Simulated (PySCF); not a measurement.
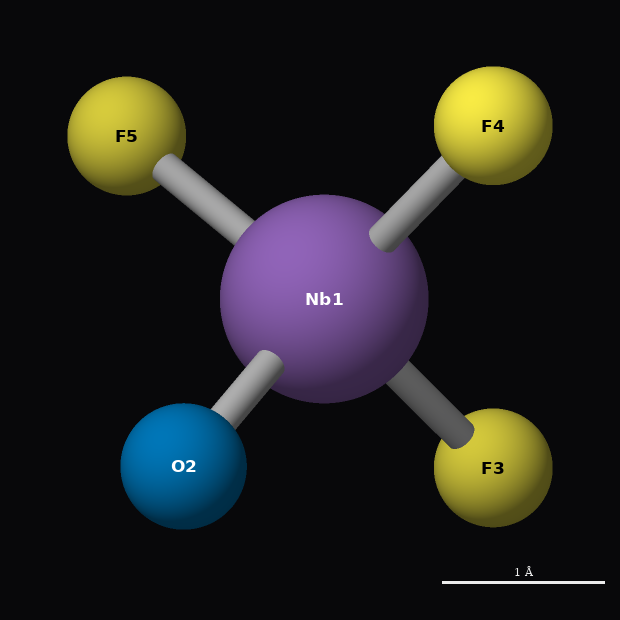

Orthographic view with a scale bar. The species is neutral and a spin singlet. Computed geometry: PBE0/def2-SVP with core potentials optimisation.

Write Cartesian coordinates in Å in the frame of the picture: x to the right, y up, z towards the viewer, origin at the mean of the atomic positions.

```xyz
5
NbOF3
Nb   0.00   0.00   0.00
O   -0.87  -1.04   0.99
F    1.05  -1.05  -1.12
F    1.05   1.07   1.10
F   -1.22   1.01  -0.97
```

The search tried a few shapes and spins; others may lie lower.

The calculation behind this (5 atoms in its input) needed 19 s (wall time) on 4 threads (processor not recorded).
